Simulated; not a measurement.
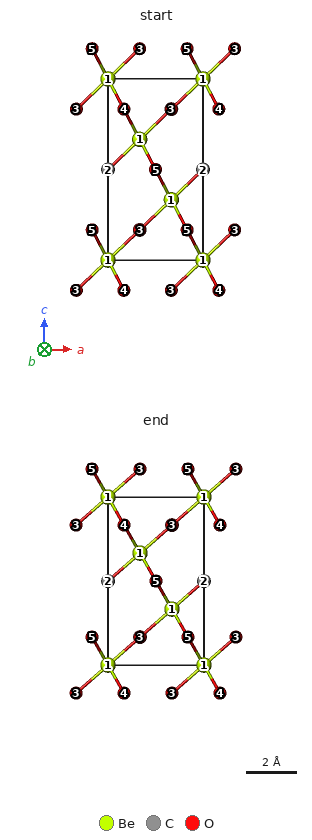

The structure of a crystal of BeCO3 (a generated structure, set up in R-3m) before (top) and after (bottom) a relaxation, at one scale.

The picture is a ball-and-stick view of the conventional cell (3 times the calculation's cell), seen along the b axis. Lengths and directions refer to the drawn axes.

Level of theory: DFT PBE, scalar-relativistic, plane waves, PAW.

Input
```yaml
crystal:
  lattice:
    - [2.2310163054, 1.2880778645, 2.4582336434]
    - [-2.2310163054, 1.2880778645, 2.4582336434]
    - [0.0, -2.576155729, 2.4582336434]
  atoms:
    - { symbol: Be, position: [0.0, 0.0, 0.0] }
    - { symbol: C, position: [0.5, 0.5, 0.5] }
    - { symbol: O, position: [0.5, 0.0, 0.0] }
    - { symbol: O, position: [0.0, 0.5, 0.0] }
    - { symbol: O, position: [0.0, 0.0, 0.5] }
basis:
  ecutwfc: 420
kpoints:
  mp_grid: { grid: [12, 12, 12] }
hamiltonian:
  xc: pbe
scf:
  occupations: { method: gaussian, width: 0.1 }
output:
  forces: true
  stress: true
  eigenvalues: true
relax:
  adjacent_minimum: "off"
  f_tol: 0.005
  max_steps: 80
  cell: { stress_tol: 0.05 }
```

Describe what moved and what it gained.

Answer. No atom moves by more than 0.005 Å relative to the cell. The volume changes by −5.4 %, with a = b 4.462 → 4.507 Å (+1.0 %), c 7.375 → 6.839 Å (−7.3 %). Near-neighbour distances that change, for instance: Be1–O3 1.780 → 1.730 Å. Among the angles between lasting bonds that change: O3–Be1–O4 102.4° → 98.7°, O3–Be1–O4 77.6° → 81.3°. The space group stays R-3m (No. 166). The energy falls by 0.117 eV per cell of the calculation in 5 accepted moves (7 points after the start). All forces vanish by symmetry, so only the cell relaxes. The pressure goes from −6.08 to 0.00 GPa. The SCF was repeated twice at an unchanged geometry on a basis and grid sized afresh for the cell, which shifted the energy by 6.7 meV per cell of the calculation at most.

Cost: the PBE cell relaxation behind this (5 atoms in its input) took 48 s on one thread (processor not recorded). The program was a development build.
